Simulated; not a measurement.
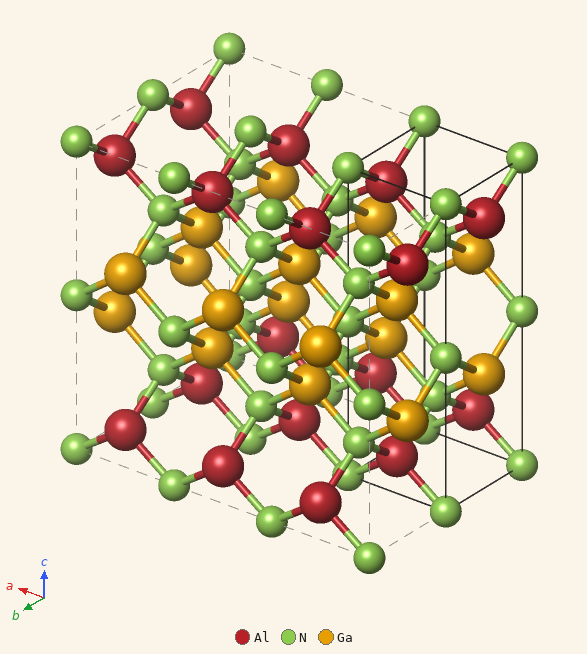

Ball-and-stick model, viewed from a general direction. Shown are 3×2×1 repeats of the conventional unit cell, one of them outlined in solid lines.

AlGaN2, space group P-4m2 (No. 115), a = 3.14 Å, b = 3.14 Å, c = 8.85 Å, α = 90.00°, β = 90.00°, γ = 90.00°.

Theory: difference of finished runs, DFT, HSE06, plane waves, PAW. Numerical settings: plane-wave cutoff 420 eV.

What is the band gap, if any?

Answer. An insulator at this level, with a gap of 4.06 eV.

Source of the structure: a structure type filled with these elements by a generator (whether the compound takes this form wasn't checked). Earlier steps of the study may have refined or changed the cell and positions. A calculation with the program used it as input.
